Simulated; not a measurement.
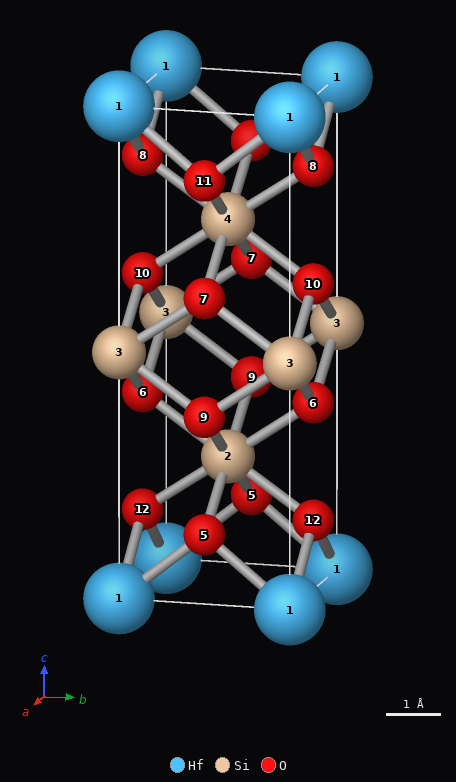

*The input geometry (ball-and-stick view of the cell of the calculation, seen slightly off an axis; atoms are numbered from 1 in the order of the input).*

## Run report: HfSi₃O₈ (charge −6), single-point calculation

The run: single-point calculation of HfSi₃O₈ (P4/mmm, 12 atoms in the cell, total charge −6). Method and program: DFT, PBE, plane waves, PAW, no spin polarisation.

The structure was made by a generator, so it may or may not be a known phase. Some settings of this run were made unusual or wrong on purpose. Figures and captions count atoms from 1; the log counts them from 0 in places.

## The input
```yaml
crystal:
  lattice:
    - [3.3363963971, 0.0, 0.0]
    - [0.0, 3.3363963971, 0.0]
    - [0.0, 0.0, 9.5413915387]
  atoms:
    - { symbol: Hf, position: [0.0, 0.0, 0.0] }
    - { symbol: Si, position: [0.5, 0.5, 0.2590947594] }
    - { symbol: Si, position: [0.0, 0.0, 0.5] }
    - { symbol: Si, position: [0.5, 0.5, 0.7409052406] }
    - { symbol: O, position: [0.0, 0.5, 0.1404761686] }
    - { symbol: O, position: [0.5, 0.0, 0.3794041778] }
    - { symbol: O, position: [0.0, 0.5, 0.6205958222] }
    - { symbol: O, position: [0.5, 0.0, 0.8595238314] }
    - { symbol: O, position: [0.0, 0.5, 0.3794041778] }
    - { symbol: O, position: [0.5, 0.0, 0.6205958222] }
    - { symbol: O, position: [0.0, 0.5, 0.8595238314] }
    - { symbol: O, position: [0.5, 0.0, 0.1404761686] }
basis:
  ecutwfc: 420
kpoints:
  mp_grid: { grid: [10, 10, 4] }
hamiltonian:
  xc: pbe
scf:
  occupations: { method: gaussian, width: 0.02 }
  max_iter: 75
output:
  forces: true
  eigenvalues: true
  stress: true
total_charge: -6
```

Run on 1 thread of Intel Xeon @ 2.90GHz (Ice Lake), 192 GiB of memory available, shared host.

Launched with:
```bash
dft run input.yaml --threads 1 --pin off --max-ram 2560MiB --backend cpu --events-out ev --progress --plain --runs-dir out
```

## The program's output
```
Engine: dft, x86_64-unknown-linux-gnu
Pseudopotentials: kind: paw
Pseudopotential: Hf, paw, valence charge 26, recommended cutoff 420 eV (normal), Hf.paw
Pseudopotential: Si, paw, valence charge 4, recommended cutoff 420 eV (normal), Si.paw
Pseudopotential: O, paw, valence charge 6, recommended cutoff 420 eV (normal), O.paw
Functional definition: PBE
  parameter kappa = 0.804
  parameter beta = 0.06672455060314922
  exchange = pbe_x(kappa = kappa, mu = beta*pi^2/3)
  correlation = pbe_c(beta = beta)
Crystal: 12 atoms, lattice volume = 106.210 Å³
Basis set: ecut = 420 eV, 2111 PW (Γ), exchange–correlation on 48×48×128 points (8 copies of the dense FFT grid, shifted against one another)
Bands: 58, of which v1, the nominal top of the filled ones, is band 46 counted from 1 (45 counted from 0)
Symmetry: 16 space group operations
Space group: P4/mmm (ITA 123), of the structure as read, at distance tolerance 4.7e-5 Å
k-points: 63 of 400
Non-local potential: Hf, projectors of the file, l = 0: 3, l = 1: 2, l = 2: 2, l = 3: 3
Non-local potential: Si, projectors of the file, l = 0: 2, l = 1: 2, l = 2: 2
Non-local potential: O, projectors of the file, l = 0: 2, l = 1: 2, l = 2: 1
PAW form: soft (Blöchl's): semilocal exchange-correlation on the pseudo side does not see the compensation charge
PAW one-centre angular grid: Hf, 590 points (default); XC on 64 Gauss nodes
PAW one-centre angular grid: Si, 110 points (default); XC on 64 Gauss nodes
PAW one-centre angular grid: O, 110 points (default); XC on 64 Gauss nodes
Initial density: superposition of atomic densities (neutral atoms scaled as one to the charged cell's electrons: chi_scale 0, normalization atom), corrected by the library's trained network
Initial wavefunctions: pseudopotential atomic-orbital guess
Functional: x = pbe(κ = 0.804, μ = 0.2195149727645171), c = pbe(β = 0.06672455060314922)
SCF iter   1: F=—  HF=-22360.811015 eV  |F-HF|=—  |Δ(HF+E_count)|=         —  Δρ=1.42e0  dr2=5.89e3  ethr=1.77e-3  ⟨swp⟩=13.7  Hψ=24746  notcnv=0  defer=29
preconditioner: auto → LDOS  [metal: Δε(μ)=0.008 eV  Ē_g=16.012 eV  σ=0.020 eV  W_gap=0.22  n_scr=32 (ndim 8)  ℏωp=34.1 eV  f_vac=0.017  D(μ)=8.05/eV (n_scr^D=74)  β→1.0]
SCF iter   2: F=—  HF=-27218.770910 eV  |F-HF|=—  |Δ(HF+E_count)|=    4.86e3  Δρ=3.29e0  dr2=1.66e4  ethr=1.77e-3  ⟨swp⟩=19.3  Hψ=68932  notcnv=0  defer=275  recentre
SCF iter   3: F=—  HF=-22528.345739 eV  |F-HF|=—  |Δ(HF+E_count)|=    4.69e3  Δρ=6.11e-1  dr2=6.63e2  ethr=1.77e-3  ⟨swp⟩=17.1  Hψ=45660  notcnv=0  defer=357
SCF iter   4: F=—  HF=-22235.578059 eV  |F-HF|=—  |Δ(HF+E_count)|=    2.93e2  Δρ=4.51e-1  dr2=1.10e3  ethr=1.77e-3  ⟨swp⟩=12.2  Hψ=21701  notcnv=0  defer=396
SCF iter   5: F=—  HF=-22176.355627 eV  |F-HF|=—  |Δ(HF+E_count)|=    5.92e1  Δρ=3.16e-1  dr2=2.01e2  ethr=1.77e-3  ⟨swp⟩=10.8  Hψ=12917  notcnv=0  defer=365
SCF iter   6: F=—  HF=-22118.944371 eV  |F-HF|=—  |Δ(HF+E_count)|=    5.74e1  Δρ=2.30e-1  dr2=8.09e1  ethr=1.77e-3  ⟨swp⟩=9.8  Hψ=13081  notcnv=0  defer=329
SCF iter   7: F=—  HF=-22084.802911 eV  |F-HF|=—  |Δ(HF+E_count)|=    3.41e1  Δρ=1.29e-1  dr2=1.04e1  ethr=1.77e-3  ⟨swp⟩=9.9  Hψ=13571  notcnv=0  defer=401
SCF iter   8: F=—  HF=-22087.487602 eV  |F-HF|=—  |Δ(HF+E_count)|=    2.68e0  Δρ=1.06e-1  dr2=1.94e1  ethr=1.77e-3  ⟨swp⟩=11.2  Hψ=15613  notcnv=0  defer=335  recentre
SCF iter   9: F=—  HF=-22076.742666 eV  |F-HF|=—  |Δ(HF+E_count)|=    1.07e1  Δρ=5.26e-2  dr2=9.03e0  ethr=1.77e-3  ⟨swp⟩=8.4  Hψ=14041  notcnv=0  defer=356
SCF iter  10: F=—  HF=-22075.984808 eV  |F-HF|=—  |Δ(HF+E_count)|=   7.58e-1  Δρ=3.92e-2  dr2=4.47e0  ethr=1.77e-3  ⟨swp⟩=6.2  Hψ=8876  notcnv=0  defer=338
SCF iter  11: F=—  HF=-22075.491981 eV  |F-HF|=—  |Δ(HF+E_count)|=   4.93e-1  Δρ=1.28e-2  dr2=3.59e-1  ethr=1.77e-3  ⟨swp⟩=7.7  Hψ=9668  notcnv=0  defer=340
SCF iter  12: F=—  HF=-22075.332761 eV  |F-HF|=—  |Δ(HF+E_count)|=   1.59e-1  Δρ=7.40e-3  dr2=5.45e-2  ethr=3.90e-4  ⟨swp⟩=5.5  Hψ=6514  notcnv=0  defer=250
automatic band count: iteration 12 solves 56 bands in place of 58: the levels show a gap, and the empty bands left out lie too high to hold charge; the band table lists the bands solved (type scf.n_extra_bands for more)
SCF iter  13: F=—  HF=-22075.296617 eV  |F-HF|=—  |Δ(HF+E_count)|=   3.61e-2  Δρ=1.94e-3  dr2=1.08e-2  ethr=5.92e-5  ⟨swp⟩=6.4  Hψ=11631  notcnv=0  defer=325
automatic band count: iteration 13 solves 58 bands in place of 56: the levels no longer show a gap clear of their residuals, so the SCF keeps every band
SCF iter  14: F=—  HF=-22075.295274 eV  |F-HF|=—  |Δ(HF+E_count)|=   1.34e-3  Δρ=8.69e-4  dr2=7.48e-4  ethr=1.17e-5  ⟨swp⟩=2.1  Hψ=4934  notcnv=0  defer=345
SCF iter  15: F=—  HF=-22075.294929 eV  |F-HF|=—  |Δ(HF+E_count)|=   3.45e-4  Δρ=2.15e-4  dr2=2.03e-4  ethr=8.14e-7  ⟨swp⟩=2.1  Hψ=6162  notcnv=0  defer=345
SCF iter  16: F=—  HF=-22075.294903 eV  |F-HF|=—  |Δ(HF+E_count)|=   2.59e-5  Δρ=6.38e-5  dr2=6.25e-6  ethr=2.20e-7  ⟨swp⟩=2.0  Hψ=5828  notcnv=0  defer=345
SCF iter  17: F=—  HF=-22075.294655 eV  |F-HF|=—  |Δ(HF+E_count)|=   2.48e-4  Δρ=2.06e-5  dr2=8.25e-7  ethr=6.79e-9  ⟨swp⟩=2.0  Hψ=5878  notcnv=0  defer=345
SCF iter  18: F=-22075.294655 eV  HF=-22075.294655 eV  |F-HF|=1.32e-8  |Δ(HF+E_count)|=   1.09e-7  Δρ=3.99e-6  dr2=1.94e-8  ethr=1.09e-10  ⟨swp⟩=9.9  Hψ=19789  notcnv=0
SCF 1 converged in 18 iterations: F = -22075.294655 eV  dr2 = 1.94e-8
  greatest PAW one-centre occupation: 0.999 electrons in one spin orbital (limit 2), on the Hf atom at site 0 (counted from 0), in its partial waves of l = 3
```

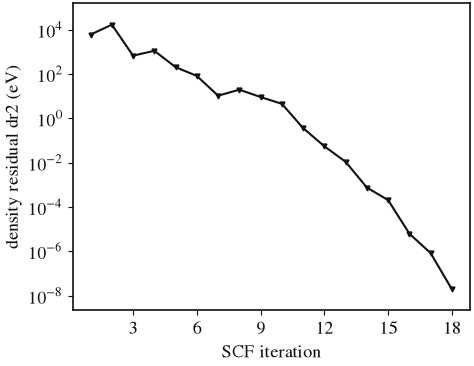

*Convergence of the self-consistent field: density residual dr2 against the SCF iteration.*

The residual comes down, with one marked jump up, by a factor of about 3, at step 2.

```
SCF converged after 18 iterations
Free energy (F): -22075.294655 eV
Harris-Foulkes:  -22075.294655 eV  (|F-HF|=1.32e-8)
Internal energy: -22075.294036 eV  (E = F + TS)
E sigma→0 (E₀):  -22075.294345 eV
Entropy (-TS):   -0.000619 eV (-0.052 meV/atom)
Fermi energy:    17.097811 eV
--- Per-component energies (eV) ---
  E_band       = 233.021317
  E_kinetic    = 2125.319915
  E_local      = -10781.688363  (includes V_loc(G=0)·N_el)
  E_nonlocal   = -750.216113
  E_hartree    = 4899.581989
  E_xc         = -1138.995492
  E_vxc        = -1268.852334  (∫ρ·V_xc dr)
  E_paw        = -9745.245793  (= ΣΔE_a)
  E_vpaw       = 1109.266324  (= ΣTr[D̂ρ^β])
  E_aug_tail   = 0.020560  (compensation charges beyond the density's cutoff)
  E_ewald      = -6684.070738
  E_smearing   = -0.000619  (= −TS)
  E_closure    = 0.000000  (closes the sum)
  E_deformation_potential = -121.851960  (in the stress; not in F)
  Σ components = -22075.294655   (vs F -22075.294655, Δ=0.00e0)
--- Forces (eV/Å), atoms counted from 1 ---
  atom   1  Hf     0.00000000     0.00000000     0.00000000
  atom   2  Si     0.00000000     0.00000000     0.40560385
  atom   3  Si    -0.00000000     0.00000000     0.00000000
  atom   4  Si    -0.00000000     0.00000000    -0.40560385
  atom   5  O      0.00000000     0.00000000    -0.54774662
  atom   6  O      0.00000000     0.00000000    -0.65166650
  atom   7  O      0.00000000     0.00000000     0.65166650
  atom   8  O      0.00000000     0.00000000     0.54774662
  atom   9  O     -0.00000000     0.00000000    -0.65166650
  atom  10  O     -0.00000000     0.00000000     0.65166650
  atom  11  O     -0.00000000     0.00000000     0.54774662
  atom  12  O     -0.00000000     0.00000000    -0.54774662
  max |Σ_I F_I| component: 1.11e-16 eV/Å
--- Stress (GPa, compression-positive) ---
       19.901705       0.000000      -0.000000
        0.000000      19.901705      -0.000000
       -0.000000      -0.000000      29.588074
  P = ⅓ Tr σ = 23.1305 GPa (231.305 kbar)
--- Band table (eV; the first three rows and the last of 63) ---
  k-point 0: bands = ["-47.4707", "-16.7435", "-16.1746", "-16.1746", "-9.1678", "-8.0875", "-7.7371", "-6.3150", "-5.1755", "-4.6572", "-4.3483", "-3.5250", "2.5766", "2.8997", "2.9079", "2.9079", "2.9649", "2.9714", "2.9731", "2.9731", "5.2736", "5.2736", "5.4689", "5.4689", "5.7366", "6.5530", "6.8259", "7.0222", "7.0222", "7.0510", "7.0510", "9.3528", "9.5248", "10.6214", "10.6214", "10.7119", "10.7119", "10.8137", "11.5449", "11.5449", "11.5748", "11.5748", "12.5377", "12.9303", "14.4048", "14.8553", "15.9857", "17.5418", "17.7722", "18.0545", "18.6638", "18.9646", "18.9646", "20.0127", "20.0127", "20.7073", "20.9084", "22.8402"]
  k-point 1: bands = ["-47.4707", "-16.7436", "-16.1746", "-16.1746", "-9.1059", "-8.3915", "-7.3680", "-6.4526", "-5.1305", "-4.8066", "-4.1943", "-3.5764", "2.7020", "2.9080", "2.9080", "2.9629", "2.9714", "2.9731", "2.9731", "2.9960", "4.8539", "5.1521", "5.1521", "5.7027", "5.7027", "6.5991", "6.5991", "7.0041", "7.3759", "7.3759", "7.5768", "8.4648", "10.2073", "10.4758", "10.4800", "10.4800", "10.9048", "10.9048", "11.3748", "11.3748", "11.6830", "11.6830", "12.2809", "13.2915", "14.3629", "14.7170", "16.2015", "17.4082", "17.7723", "17.8694", "18.7825", "18.7825", "18.7890", "20.4084", "20.4084", "20.8977", "20.9424", "22.3349"]
  k-point 2: bands = ["-47.4707", "-16.7436", "-16.1746", "-16.1746", "-9.0099", "-8.6118", "-6.9919", "-6.7151", "-5.0090", "-4.9918", "-4.0631", "-3.6457", "2.7672", "2.9081", "2.9081", "2.9609", "2.9714", "2.9731", "2.9731", "3.3047", "4.1640", "5.0889", "5.0889", "6.0007", "6.0007", "6.2467", "6.2467", "7.3415", "7.5065", "7.5065", "7.8558", "8.7315", "9.1895", "10.4097", "10.4097", "11.1312", "11.1312", "11.1641", "11.1641", "11.2104", "11.7268", "11.7268", "11.8002", "13.6934", "14.1361", "14.6908", "16.4110", "17.3157", "17.6378", "17.7723", "18.6526", "18.6526", "18.9040", "20.9052", "20.9052", "20.9760", "21.1394", "21.8622"]
  k-point 62: bands = ["-47.4430", "-16.6840", "-16.6840", "-16.4222", "-6.8309", "-6.8309", "-6.0878", "-6.0878", "-5.7412", "-5.7412", "-4.8657", "-4.8657", "1.8400", "1.9022", "2.1795", "2.8716", "2.9285", "2.9285", "2.9361", "2.9734", "3.0120", "3.0120", "4.2129", "4.5057", "4.5431", "5.5435", "5.6878", "5.6878", "6.9188", "7.3075", "7.3075", "9.5413", "9.5413", "11.1810", "11.2904", "11.2904", "11.5862", "11.6111", "11.7511", "12.2859", "12.2993", "12.4541", "12.4953", "13.2732", "15.2372", "15.6087", "18.6444", "18.7022", "20.0701", "20.0701", "20.5945", "21.4400", "21.6511", "21.6904", "21.6904", "21.7999", "21.7999", "22.0048"]
```

## What the run reported

```tsv
quantity	value
outcome	converged
space group (tolerance 0.01 Å)	P4/mmm (123)
electrons treated	92
free energy	−22075.2947 eV
Fermi energy	17.098 eV
gap on the k-point mesh	none (metallic)
pressure	23.13 GPa
largest force (length of the vector)	0.652 eV/Å
wall time	87 s
peak memory	0.62 GiB
```

## What went wrong

A setting was made wrong on purpose: a charge that the system can't hold (`total_charge`). The cell cannot bind or give up so many electrons; the background charge dominates. The program still converged, but the numbers can't be taken as results for the intended system.
